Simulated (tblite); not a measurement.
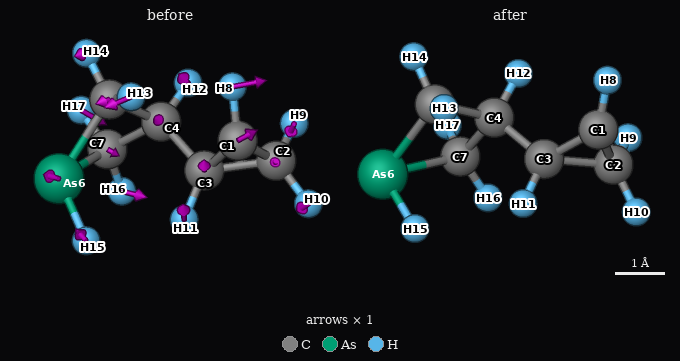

The structure of C6H10As (multiplicity 2) before (left) and after (right) a relaxation, at one scale. The purple arrows give the displacements, at their true length.

The picture is a ball-and-stick view, seen at a tilt.

Theory: tblite, GFN2-xTB geometry optimisation, gas phase. 

Summarise the run.

Answer. An H atom moves most after the best rigid fit: 0.74 Å. Largest moves by element: H 0.74 Å, As 0.56 Å, C 0.53 Å. Some distances before and after: As–C 2.997 → 3.409 Å, C–C 1.526 → 1.459 Å, C–H 1.125 → 1.070 Å, As–C 1.949 → 1.993 Å. Among the angles between lasting bonds that change: C–As–H 116.3° → 94.2°, C–As–H 114.8° → 94.3°, C–C–H 115.8° → 130.4°. Among other motions, torsion angles change about C–C by about 35°. Over 98 geometry steps the energy falls by 151.9 kJ/mol. The run took 0.65 s on 1 thread of Arm Neoverse V1 (shared host).
